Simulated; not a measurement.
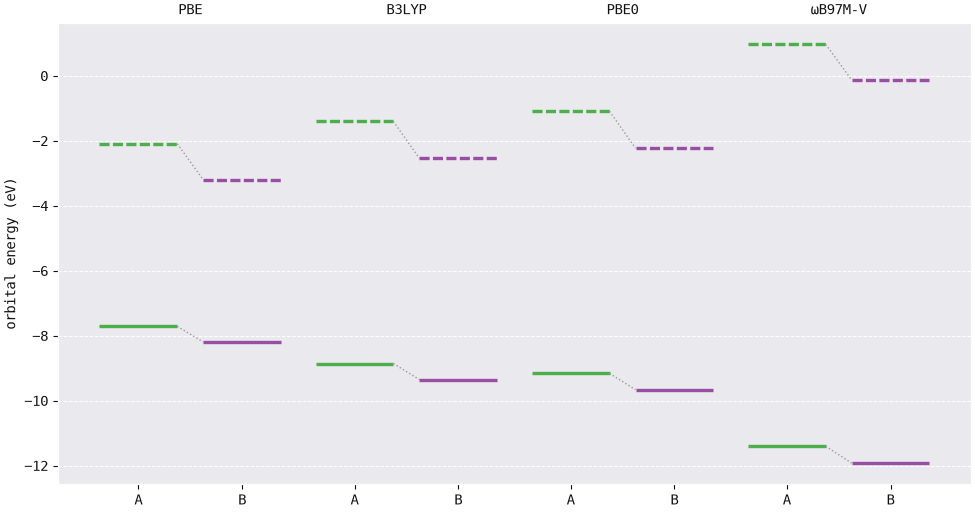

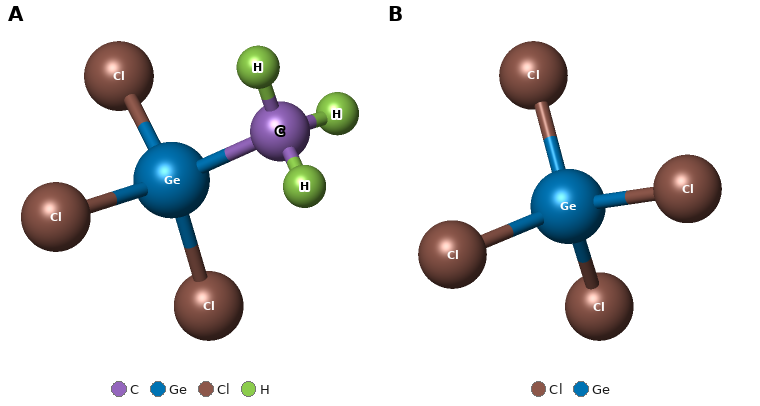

One change: A, CH₃Cl₃Ge (SMILES [CH3][Ge]([Cl])([Cl])[Cl]), becomes B, GeCl₄ (SMILES [Cl][Ge]([Cl])([Cl])[Cl]). CH₃ on Ge is replaced by Cl. HOMO (solid) and LUMO (dashed) computed in def2-TZVPP at PBE0-D4/def2-TZVP geometries, both minima by their frequencies, gas phase. Empty levels above zero depend strongly on the basis.

What does the change do to HOMO and LUMO?

PBE: the HOMO falls by 0.48 eV, the LUMO falls by 1.11 eV, and the separation goes from 5.62 to 5.00 eV. B3LYP: the HOMO falls by 0.49 eV, the LUMO falls by 1.13 eV, and the separation goes from 7.45 to 6.81 eV. PBE0: the HOMO falls by 0.50 eV, the LUMO falls by 1.14 eV, and the separation goes from 8.07 to 7.43 eV. ωB97M-V: the HOMO falls by 0.52 eV, the LUMO falls by 1.10 eV, and the separation goes from 12.38 to 11.79 eV.

Do the functionals agree on the effect?

They agree on the direction for both levels; the HOMO shift lies between −0.52 and −0.48 eV and the LUMO shift between −1.14 and −1.10 eV, while the separations themselves differ by up to 6.8 eV between functionals.
